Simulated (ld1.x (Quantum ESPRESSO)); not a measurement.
## Pseudopotential generation for Mo

- system: molybdenum (Mo, Z = 42), core [Kr], reference valence 4d5 5s1 5p0, valence charge 6.
- method: RRKJ potential, LDA (PZ), scalar-relativistic, made with ld1.x (Quantum ESPRESSO) 7.5

## Input file
```
 &input
   title='Mo', zed=42., rel=1, dft='PZ', iswitch=3,
   config='[Kr] 4d5 5s1 5p0',
   nld=3, rlderiv=4.55, eminld=-2.0, emaxld=5.0, deld=0.02
 /
 &inputp
   pseudotype=2, tm=.false., rho0=0.005, lloc=-1, rcloc=1.95,
   nlcc=.false.,
   file_pseudopw='Mo.UPF', file_wfcaegen='ae.wfc', file_wfcncgen='nc.wfc', file_beta='beta', file_chi='chi'
 /
3
5S  1  0   1.00   0.00  2.35  2.35  0.0
5P  2  1   0.00   0.00  4.20  4.20  0.0
4D  3  2   5.00   0.00  2.50  2.50  0.0
 &test
   configts(1)='4d5 5s1 5p0'
 /
```

Launched with:
```bash
ld1.x < Mo.in > Mo.out
```

## Log
```
     Program LD1 v.7.5
     --------------------------- All-electron run ----------------------------

     Mo
     scalar relativistic calculation

     atomic number is 42.00
     dft =PZ   lsd =0 sic =0 latt =0  beta=0.20 tr2=1.0E-14
     Exchange-correlation= PZ
                           (   1   1   0   0   0   0   0)
     mesh =1229 r(mesh) = 100.71859 a.u. xmin = -7.00 dx = 0.01250
     1 Ry =  13.60569312 eV, c = 137.03599908

     n l     nl                  e(Ry)          e(Ha)          e(eV)
     1 0     1S 1( 2.00)     -1454.9210      -727.4605    -19795.2089
     2 0     2S 1( 2.00)      -205.5373      -102.7687     -2796.4780
     2 1     2P 1( 6.00)      -183.8859       -91.9429     -2501.8949
     3 0     3S 1( 2.00)       -34.9437       -17.4719      -475.4333
     3 1     3P 1( 6.00)       -27.8490       -13.9245      -378.9046
     4 0     4S 1( 2.00)        -4.7350        -2.3675       -64.4234
     4 1     4P 1( 6.00)        -2.8362        -1.4181       -38.5886
     3 2     3D 1(10.00)       -16.2667        -8.1333      -221.3197
     4 2     4D 1( 5.00)        -0.2893        -0.1446        -3.9355
     5 0     5S 1( 1.00)        -0.3182        -0.1591        -4.3294
     5 1     5P 1( 0.00)        -0.0856        -0.0428        -1.1646

     final scf error:  1.6E-15 reached in  25 iterations

     Etot =   -8088.835692 Ry,   -4044.417846 Ha, -110054.216145 eV

     Ekin =    8337.855081 Ry,    4168.927541 Ha,  113442.297540 eV
     Encl =  -19502.610958 Ry,   -9751.305479 Ha, -265346.539798 eV
     Eh   =    3314.330119 Ry,    1657.165059 Ha,   45093.758502 eV
     Exc  =    -238.409933 Ry,    -119.204967 Ha,   -3243.732389 eV

     normalization and overlap integrals

     s(1S/1S) =  1.000000  <r> =   0.0352  <r2> =    0.0017  r(max) =   0.0229
     s(2S/2S) =  1.000000  <r> =   0.1539  <r2> =    0.0279  r(max) =   0.1303
     s(2P/2P) =  1.000000  <r> =   0.1340  <r2> =    0.0219  r(max) =   0.1041
     s(3S/3S) =  1.000000  <r> =   0.4297  <r2> =    0.2116  r(max) =   0.3819
     s(3P/3P) =  1.000000  <r> =   0.4312  <r2> =    0.2165  r(max) =   0.3771
     s(4S/4S) =  1.000000  <r> =   1.1060  <r2> =    1.3889  r(max) =   0.9874
     s(4P/4P) =  1.000000  <r> =   1.2369  <r2> =    1.7592  r(max) =   1.0643
     s(3D/3D) =  1.000000  <r> =   0.4156  <r2> =    0.2078  r(max) =   0.3206
     s(4D/4D) =  1.000000  <r> =   2.0033  <r2> =    5.0833  r(max) =   1.3838
     s(5S/5S) =  1.000000  <r> =   3.5465  <r2> =   14.4733  r(max) =   2.9295
     s(5P/5P) =  1.000000  <r> =   5.1486  <r2> =   31.2714  r(max) =   4.0545

     ------------------------ End of All-electron run ------------------------

     --------------------- Generating NC pseudopotential ---------------------

      Generating local potential from pseudized AE potential:
      Matching radius rcloc =   1.9500

      Local pseudo, rcloc= 1.939 Estimated cut-off energy=     6.66 Ry
     Message from routine compute phi:
     negative determinant

      ld=   0.391349 f2ae -0.506385 faenor  0.169799
           0        1230        1229   100.71858912216196

 %%%%%%%%%%%%%%%%%%%%%%%%%%%%%%%%%%%%%%%%%%%%%%%%%%%%%%%%%%%%%%%%%%%%%%%%%%%%%%
     Error in routine compute_chi (1):
     n is too large
 %%%%%%%%%%%%%%%%%%%%%%%%%%%%%%%%%%%%%%%%%%%%%%%%%%%%%%%%%%%%%%%%%%%%%%%%%%%%%%

     stopping ...
```

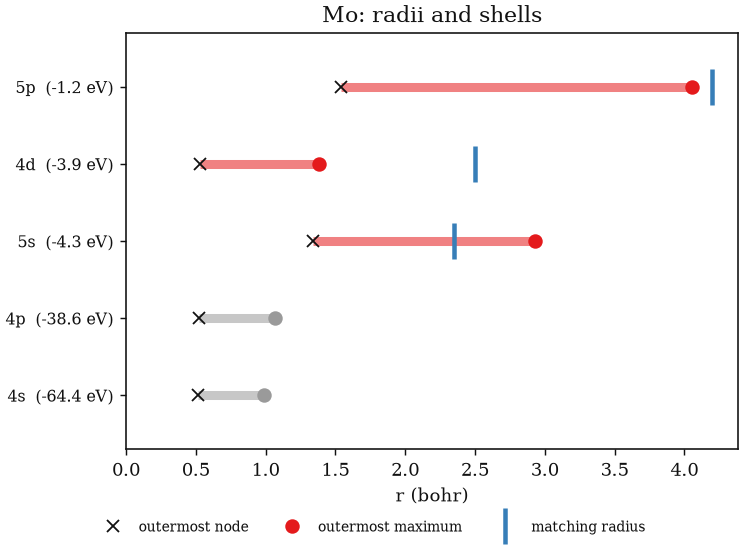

Fig. 1: Outer shells of the all-electron reference atom: each bar runs from the outermost node (or the nucleus) to the outermost maximum of u(r); the tick is the radius chosen for the pseudo-wave. Shells without a tick have no pseudo-wave of their own. Levels, nodes and maxima are from ld1.x, scalar-relativistic.

- Radii against the shells: 5s: 2.35 bohr, between node and maximum; 4d: 2.50 bohr, outside the maximum; 5p: 4.20 bohr, outside the maximum.

## Outcome

```tsv
quantity	value
outcome	ended with an error
hardware	1 CPU thread, shared host
```

## Diagnosis

The generator stopped with the message “compute_chi: n is too large”. In words: the routine that builds χ = (ε − T − V_loc)φ ran off the radial mesh.

Time and hardware: the calculation behind this lasted 0.1 s of wall time on one thread (processor not recorded).
